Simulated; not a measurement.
# 1T-CaF2 monolayer in a perpendicular field, part 2 of 4

Wanted: the out-of-plane response of the 1T-CaF2 monolayer. A positive field points along +c.

Plane-wave DFT, LDA, built-in PAW (the session's first sound run).

So far. Step 2 (Relaxation): The lattice constant a goes from 3.580 to 3.509 Å.

## Step 3: Atoms held, field 0

A sawtooth potential applies the field, turning back in the middle of the vacuum. With the dipole correction the typed value is the field outside the slab. The induced dipole is small, so the SCF threshold is tight.

The cell differs from the one that the last finished run ended in (c 34.638 → 19.851 Å).

The input, input.yaml:

```yaml
crystal:
  lattice:
    - [3.5091688794, 0.0, 0.0]
    - [-1.7545844397, 3.0390293957, 0.0]
    - [0.0, 0.0, 19.8511204625]
  atoms:
    - { symbol: F, position: [0.6666666667, 0.3333333333, 0.4533749124] }
    - { symbol: Ca, position: [0.0, 0.0, 0.5] }
    - { symbol: F, position: [0.3333333333, 0.6666666667, 0.5466250876] }
kpoints:
  mp_grid: { grid: [18, 18, 1] }
  band_path:
    path: [[0, 0, 0], [0.5, 0, 0], [0.33333333, 0.33333333, 0], [0, 0, 0]]
    npoints: 16
hamiltonian:
  xc: lda
scf:
  occupations: { method: fermi_dirac, width: 0.05 }
  convergence: { dr2_threshold: 1.0e-10 }
efield:
  axis: 3
  dipole_correction: true
  ramp_position: 0.97
  ramp_width: 0.06
  amplitude: 0
output:
  dos: { projected: true, e_range: [-6, 5] }
  bader: true
  write_potential: true
  write_density: true
  volumetric_format: npy
  elf: true
```

The run is started by

```sh
> dft run input.yaml --threads 2 --pin off --max-ram 3072MiB --backend cpu --events-out ev --progress --plain --runs-dir out
```

Numbers of over 12 decimals in the logs are rounded to 6 here.

The log of the run:

```text
[...]
Crystal: 3 atoms, lattice volume = 211.702 Å³
Basis set: ecut = 420 eV, 4141 PW (Γ)
Bands: 16, of which v1, the nominal top of the filled ones, is band 12 counted from 1 (11 counted from 0)
Symmetry: 6 space group operations
k-points: 37 of 324 (time reversal used)
[...]
SCF iter   1: F=—  HF=-3365.999641 eV  |F-HF|=—  |Δ(HF+E_count)|=         —  Δρ=7.08e-3  dr2=7.51e-2  ethr=1.77e-3  p=0.000 e·Å  D=5.84e-14 V/Å  ΔV_dip=-0.00 eV  dr2_dipole=3.14e-9  V_vac-E_F(+/−)=5.03/5.03 eV  ⟨swp⟩=10.2  Hψ=4834  notcnv=0
efield: sawtooth ramp at fractional position 0.9700 (set: `efield.ramp_position`, or a place that a band, a saddle search or an elastic batch's reference lends), width 0.0600; the density the first Hamiltonian is built on has a dipole p = 0.000 e·Å; the dipole correction subtracts the counter field D = 5.84e-14 V/Å, which shifts the + side's vacuum level by -0.00 eV against the − side's; the planar-averaged density in the ramp window peaks in size at 1.7e-6 e/Å³
[...]
SCF iter   2: F=—  HF=-3365.979640 eV  |F-HF|=—  |Δ(HF+E_count)|=   2.00e-2  Δρ=3.63e-3  dr2=1.34e-2  ethr=3.13e-4  p=-0.000 e·Å  D=-3.66e-5 V/Å  ΔV_dip=0.00 eV  dr2_dipole=6.37e-9  V_vac-E_F(+/−)=5.39/5.39 eV  ⟨swp⟩=2.1  Hψ=1443  notcnv=0
[...]
SCF iter   9: F=-3365.975889 eV  HF=-3365.975889 eV  |F-HF|=2.73e-12  |Δ(HF+E_count)|=   1.48e-9  Δρ=2.03e-7  dr2=6.70e-11  ethr=1.00e-12  p=0.000 e·Å  D=8.28e-7 V/Å  ΔV_dip=-0.00 eV  dr2_dipole=3.33e-12  V_vac-E_F(+/−)=5.43/5.43 eV  ⟨swp⟩=7.4  Hψ=2299  notcnv=0
SCF 1 converged in 9 iterations: F = -3365.975889 eV  dr2 = 6.70e-11
[...]
NSCF: frozen V_eff on 49 k-points
efield: sawtooth ramp at fractional position 0.9700 (kept from the solve that this one continues, or follows in the run), width 0.0600; the density the first Hamiltonian is built on has a dipole p = 0.000 e·Å; the dipole correction subtracts the counter field D = 8.28e-7 V/Å, which shifts the + side's vacuum level by -0.00 eV against the − side's; the planar-averaged density in the ramp window peaks in size at 1.4e-7 e/Å³
[...]
SCF converged after 9 iterations
Free energy (F): -3365.975889 eV
[...]
Internal energy: -3365.975889 eV  (E = F + TS)
E sigma→0 (E₀):  -3365.975889 eV
Fermi energy:    -3.180962 eV
Dipole field:    D = -0.000002 V/Å  (p = -0.000002 e·Å, saw-weighted, corrected)
Work function:   Φ+ = 5.4339 eV   Φ− = 5.4337 eV
Levels:          The Fermi level and band energies are counted from a zero that moves with the ramp; work functions are not
[...]
--- Band table (eV; the first three rows and the last of 37) ---
  k-point 0: bands = [... 8 lower, -8.2532, -7.1828, -7.0833, -7.0833, 0.3926, 1.5544, 2.2594, 2.7396]
  k-point 1: bands = [... 8 lower, -8.2460, -7.1676, -7.1133, -7.0941, 0.4581, 1.5869, 2.3100, 2.6909]
  k-point 2: bands = [... 8 lower, -8.2295, -7.2076, -7.1257, -7.1120, 0.6450, 1.6805, 2.4610, 2.5964]
  k-point 36: bands = [... 8 lower, -8.1035, -7.2505, -7.2505, -7.2180, 2.3067, 2.5708, 2.5708, 4.4291]
--- Bader charges: 3 sites ---
  site symbol  charge [e]  shift [e]
     0      F     -0.8079     0.0005
     1     Ca      1.6157     0.0010
     2      F     -0.8079     0.0005
  estimated error of the sums over rays = 2.4e-4 e
```

It took 19 s on 2 threads of Arm Neoverse V1, shared host; peak memory 0.48 GiB.

Reading the cycles: dr2 is the Hartree energy of the density residual (eV), the measure of convergence; HF is the Harris–Foulkes estimate of the energy, which meets the free energy F at convergence.

Numbers from this step:

| Quantity | Value |
| --- | --- |
| gap on the k-mesh | 7.332 eV |
| dipole along the normal | -1.82e-6 e·Å |
| gap along the path | 7.329 eV |
| smallest direct gap along the path | 7.476 eV |
| ionisation energy, upper face | 9.189 eV |
| electron affinity, upper face | 1.860 eV |
| gap, the smaller of path and mesh | 7.329 eV |

Running mean over a fixed 2.8 Å (it still follows the layers) of the planar mean; the ramp of the sawtooth is left out. The electron's electrostatic potential energy less the Fermi level by z:

| z (Å) | electron's electrostatic potential energy less the Fermi level (eV) |
| --- | --- |
| 3 | 5.43 |
| 4 | 5.43 |
| 5 | 5.43 |
| 6 | 5.43 |
| 7 | 5.24 |
| 8 | 2.23 |
| 9 | -2.81 |
| 10 | -5.59 |
| 11 | -2.10 |
| 12 | 2.89 |
| 13 | 5.33 |
| 14 | 5.43 |
| 15 | 5.43 |
| 16 | 5.43 |

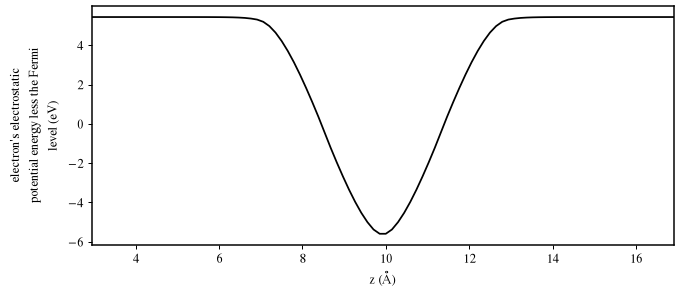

Electron's electrostatic potential energy less the Fermi level, plotted against z.

The density of states has structure finer than the step of the table below, so its rows give means over 0.5 eV, whole bins alone (the curve runs from -6 to 5 eV). Peaks (eV: height): -5.20: 14.5, -5.04: 19.1, -4.92: 18.4, -4.18: 17.9, -4.07: 14.2, -3.99: 8.09, -3.77: 15.6.

The density of states by energy, zero at the Fermi level of the run, which the smearing sets inside the gap; means over each step:

| energy (eV) | density of states (states/eV a cell) |
| --- | --- |
| -5.5 | 2.17 |
| -5.0 | 9.08 |
| -4.5 | 3.03 |
| -4.0 | 10.1 |
| -3.5 | 0.156 |
| -3.0 | 0 |
| -2.5 | 0 |
| -2.0 | 0 |
| -1.5 | 0 |
| -1.0 | 0 |
| -0.5 | 0 |
| 0.0 | 0 |
| 0.5 | 0 |
| 1.0 | 0 |
| 1.5 | 0 |
| 2.0 | 0 |
| 2.5 | 0 |
| 3.0 | 0 |
| 3.5 | 0.109 |
| 4.0 | 0.405 |
| 4.5 | 0.544 |

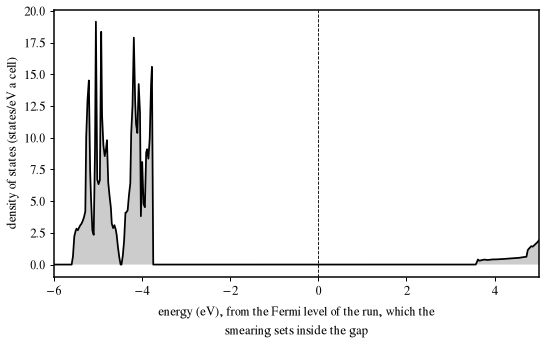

Density of states, plotted against energy.

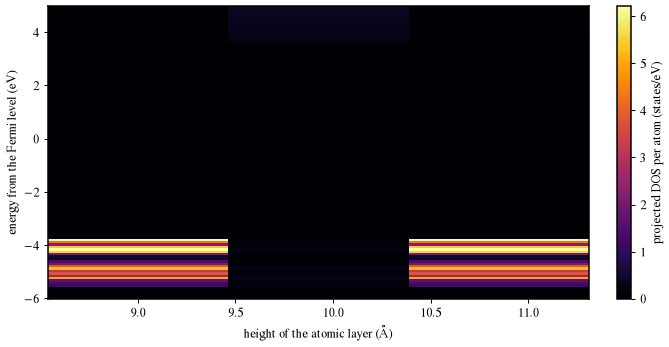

Projected DOS per atom over height of the atomic layer and energy from the Fermi level. Layers: F Ca F from below.

Electronic bands along the path, in eV, zero at the Fermi level of the run, which the smearing sets inside the gap:

```
point  band 9  band 10  band 11  band 12  band 13  band 14  band 15  band 16
    Γ   -5.07    -4.00    -3.90    -3.90     3.57     4.74     5.44     5.92
    M   -4.61    -4.37    -4.04    -3.90     5.08     5.49     6.92     7.16
    K   -4.92    -4.07    -4.07    -4.04     5.49     5.75     5.75     7.61
    Γ   -5.07    -4.00    -3.90    -3.90     3.57     4.74     5.44     5.92
```

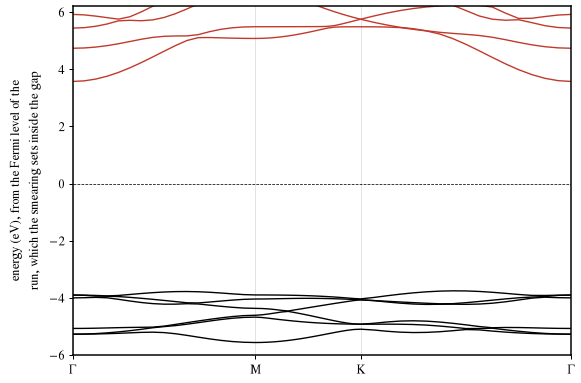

Electronic bands along the path; lines of filled and empty bands in two colours.

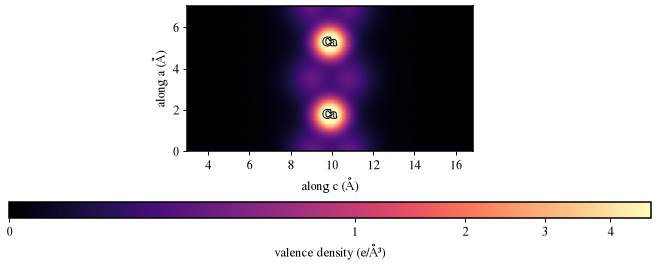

Valence density in the ca plane at fractional y = 0.000, with atoms of Ca within 0.2 Å of it. It is the smooth field of the valence electrons, not physical close to the nuclei. The map starts off the cell's origin, so that atoms lie inside it. The colour scale is stretched toward low values. The far vacuum is left out of the map.

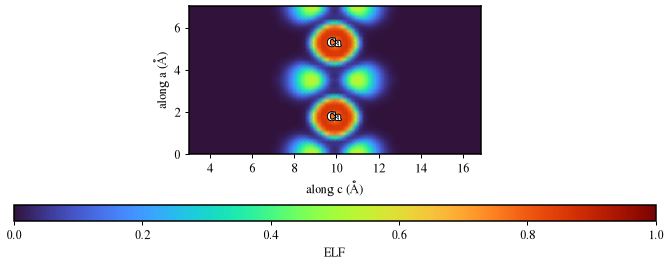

ELF in the ca plane at fractional y = 0.000, with atoms of Ca within 0.2 Å of it. It is the smooth field of the valence electrons, not physical close to the nuclei. The map starts off the cell's origin, so that atoms lie inside it. The far vacuum is left out of the map.

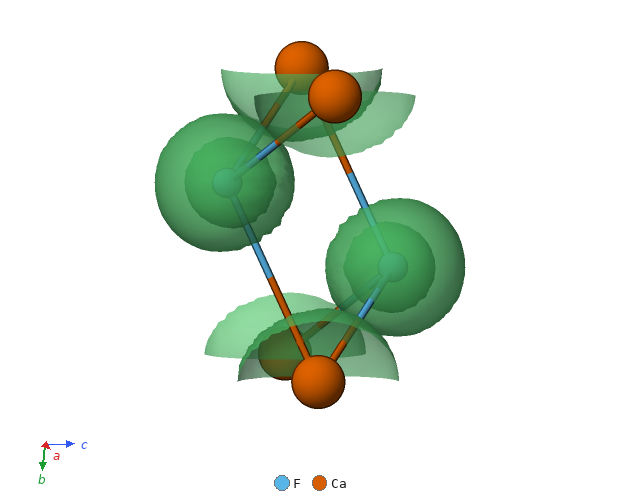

Surface of ELF = 0.79.

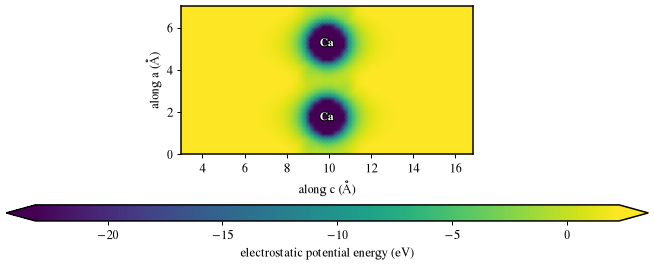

Electrostatic potential energy in the ca plane at fractional y = 0.000, with atoms of Ca within 0.2 Å of it. With pseudopotentials it is smooth inside the atoms' cores, unlike the true potential. The map starts off the cell's origin, so that atoms lie inside it. The far vacuum is left out of the map.

The gap is 7.33 eV, with the valence edge 9.19 eV and the conduction edge 1.86 eV under the upper vacuum level.

## Step 4: Atoms held, field 0.05 V/Å

input.yaml: that of step 3 with these lines changed.

```diff
@@ -24,6 +24,4 @@
   ramp_width: 0.06
-  amplitude: 0
+  amplitude: 0.05
 output:
-  dos: { projected: true, e_range: [-6, 5] }
-  bader: true
   write_potential: true
@@ -31,2 +29 @@
   volumetric_format: npy
-  elf: true
```

The log of the run:

```text
[...]
Crystal: 3 atoms, lattice volume = 211.702 Å³
Basis set: ecut = 420 eV, 4141 PW (Γ)
Bands: 16, of which v1, the nominal top of the filled ones, is band 12 counted from 1 (11 counted from 0)
Symmetry: 6 space group operations
k-points: 37 of 324 (time reversal used)
[...]
--- Band table (eV; the first three rows and the last of 37) ---
  k-point 0: bands = [... 8 lower, -8.2536, -7.1825, -7.0831, -7.0831, 0.3884, 1.5472, 2.1929, 2.7396]
  k-point 1: bands = [... 8 lower, -8.2465, -7.1673, -7.1131, -7.0940, 0.4537, 1.5806, 2.2412, 2.6949]
  k-point 2: bands = [... 8 lower, -8.2299, -7.2074, -7.1255, -7.1117, 0.6403, 1.6764, 2.3816, 2.6098]
  k-point 36: bands = [... 8 lower, -8.0940, -7.2616, -7.2390, -7.2178, 2.3064, 2.5632, 2.5781, 4.4240]
[key lines of the parts left out:]
SCF converged after 11 iterations
Free energy (F): -3365.976044 eV
Fermi energy:    -3.182972 eV
Dipole field:    D = 0.005285 V/Å  (p = 0.006183 e·Å, saw-weighted, corrected)
```

Run time: 12 s. Hardware: 2 threads; peak memory 0.44 GiB.

The dipole is 0.00618 e·Å, and the gap 7.324 eV.

## Step 5: Atoms held, field -0.05 V/Å

input.yaml: that of step 4 with these lines changed.

```diff
@@ -24,3 +24,3 @@
   ramp_width: 0.06
-  amplitude: 0.05
+  amplitude: -0.05
 output:
```

The log of the run:

```text
[...]
Crystal: 3 atoms, lattice volume = 211.702 Å³
Basis set: ecut = 420 eV, 4141 PW (Γ)
Bands: 16, of which v1, the nominal top of the filled ones, is band 12 counted from 1 (11 counted from 0)
Symmetry: 6 space group operations
k-points: 37 of 324 (time reversal used)
[...]
--- Band table (eV; the first three rows and the last of 37) ---
  k-point 0: bands = [... 8 lower, -8.2536, -7.1825, -7.0831, -7.0831, 0.3884, 1.5472, 2.1929, 2.7396]
  k-point 1: bands = [... 8 lower, -8.2465, -7.1673, -7.1131, -7.0940, 0.4537, 1.5806, 2.2412, 2.6949]
  k-point 2: bands = [... 8 lower, -8.2299, -7.2074, -7.1255, -7.1117, 0.6403, 1.6765, 2.3816, 2.6098]
  k-point 36: bands = [... 8 lower, -8.0940, -7.2616, -7.2390, -7.2178, 2.3064, 2.5632, 2.5781, 4.4240]
[key lines of the parts left out:]
SCF converged after 11 iterations
Free energy (F): -3365.976044 eV
Fermi energy:    -3.182972 eV
Dipole field:    D = -0.005285 V/Å  (p = -0.006183 e·Å, saw-weighted, corrected)
```

The job ended after 12 s (2 threads; peak memory 0.44 GiB; 24 s of CPU time).

The dipole is -0.00618 e·Å, and the gap 7.324 eV.

## Step 6: Atoms held, field 0.1 V/Å

input.yaml: that of step 5 with these lines changed.

```diff
@@ -24,3 +24,3 @@
   ramp_width: 0.06
-  amplitude: -0.05
+  amplitude: 0.1
 output:
```

The log of the run:

```text
[...]
Crystal: 3 atoms, lattice volume = 211.702 Å³
Basis set: ecut = 420 eV, 4141 PW (Γ)
Bands: 16, of which v1, the nominal top of the filled ones, is band 12 counted from 1 (11 counted from 0)
Symmetry: 6 space group operations
k-points: 37 of 324 (time reversal used)
[...]
--- Band table (eV; the first three rows and the last of 37) ---
  k-point 0: bands = [... 8 lower, -8.2550, -7.1816, -7.0827, -7.0827, 0.3757, 1.5218, 2.0558, 2.7394]
  k-point 1: bands = [... 8 lower, -8.2478, -7.1665, -7.1126, -7.0935, 0.4406, 1.5579, 2.1002, 2.6989]
  k-point 2: bands = [... 8 lower, -8.2312, -7.2068, -7.1250, -7.1109, 0.6262, 1.6614, 2.2295, 2.6193]
  k-point 36: bands = [... 8 lower, -8.0853, -7.2721, -7.2271, -7.2170, 2.3055, 2.5554, 2.5852, 4.4187]
[key lines of the parts left out:]
SCF converged after 11 iterations
Free energy (F): -3365.976508 eV
Fermi energy:    -3.188997 eV
Dipole field:    D = 0.010570 V/Å  (p = 0.012366 e·Å, saw-weighted, corrected)
```

Elapsed: 12 s, on 2 threads; peak memory 0.44 GiB; 24 s of CPU time.

The dipole is 0.0124 e·Å, and the gap 7.311 eV.

## Step 7: Single point, field 0.2 V/Å

input.yaml: that of step 6 with these lines changed.

```diff
@@ -24,3 +24,3 @@
   ramp_width: 0.06
-  amplitude: 0.1
+  amplitude: 0.2
 output:
```

The log of the run:

```text
[...]
Crystal: 3 atoms, lattice volume = 211.702 Å³
Basis set: ecut = 420 eV, 4141 PW (Γ)
Bands: 16, of which v1, the nominal top of the filled ones, is band 12 counted from 1 (11 counted from 0)
Symmetry: 6 space group operations
k-points: 37 of 324 (time reversal used)
[...]
--- Band table (eV; the first three rows and the last of 37) ---
  k-point 0: bands = [... 8 lower, -8.2605, -7.1780, -7.0807, -7.0807, 0.3236, 1.3354, 1.7804, 2.7387]
  k-point 1: bands = [... 8 lower, -8.2532, -7.1630, -7.1105, -7.0915, 0.3871, 1.3832, 1.8154, 2.6950]
  k-point 2: bands = [... 8 lower, -8.2363, -7.2044, -7.1228, -7.1076, 0.5686, 1.5236, 1.9163, 2.6102]
  k-point 36: bands = [... 8 lower, -8.0703, -7.2916, -7.2139, -7.2023, 2.3018, 2.5390, 2.5987, 4.4069]
[key lines of the parts left out:]
SCF converged after 11 iterations
Free energy (F): -3365.978363 eV
Fermi energy:    -3.213780 eV
Dipole field:    D = 0.021144 V/Å  (p = 0.024737 e·Å, saw-weighted, corrected)
```

Wall time 12 s (2 threads); peak memory 0.44 GiB.

The dipole is 0.0247 e·Å, and the gap 7.255 eV.

## Step 8: Atoms held, field 0.3 V/Å

input.yaml: that of step 7 with these lines changed.

```diff
@@ -24,4 +24,6 @@
   ramp_width: 0.06
-  amplitude: 0.2
+  amplitude: 0.3
 output:
+  dos: { projected: true, e_range: [-6, 5] }
+  bader: true
   write_potential: true
@@ -29 +31,2 @@
   volumetric_format: npy
+  elf: true
```

The log of the run:

```text
[...]
Crystal: 3 atoms, lattice volume = 211.702 Å³
Basis set: ecut = 420 eV, 4141 PW (Γ)
Bands: 16, of which v1, the nominal top of the filled ones, is band 12 counted from 1 (11 counted from 0)
Symmetry: 6 space group operations
k-points: 37 of 324 (time reversal used)
[...]
k-point 2: bands = [... 8 lower, -8.2449, -7.2005, -7.1192, -7.1022, 0.4635, 1.1368, 1.8100, 2.5739]
  k-point 36: bands = [... 8 lower, -8.0590, -7.3086, -7.2089, -7.1764, 2.2957, 2.5214, 2.6113, 4.3935]
--- Bader charges: 3 sites ---
  site symbol  charge [e]  shift [e]
     0      F     -0.8122     0.0005
     1     Ca      1.6157     0.0010
     2      F     -0.8035     0.0005
  estimated error of the sums over rays = 2.9e-4 e
[key lines of the parts left out:]
SCF converged after 11 iterations
Free energy (F): -3365.981455 eV
Fermi energy:    -3.259584 eV
Dipole field:    D = 0.031722 V/Å  (p = 0.037113 e·Å, saw-weighted, corrected)
```

Run time: 21 s. Hardware: 2 threads; peak memory 0.45 GiB.

The dipole is 0.0371 e·Å, and the gap 7.154 eV.

[end of part 2 of 4]

[Logs are printed without paths, hosts, clocks, repeated set-up lines and the standing remarks that a program may print on its own settings, such as how far it seeks lower states.]

[Hosts, paths, dates, database ids (printed as entryN), source tags and the programs' standing remarks are cut or masked in the printed files.]

[Maps of the electrostatic potential energy from the program leave out the sawtooth potential of an applied field or a dipole correction, so their vacuum need not be flat; planar profiles and work functions include it.]
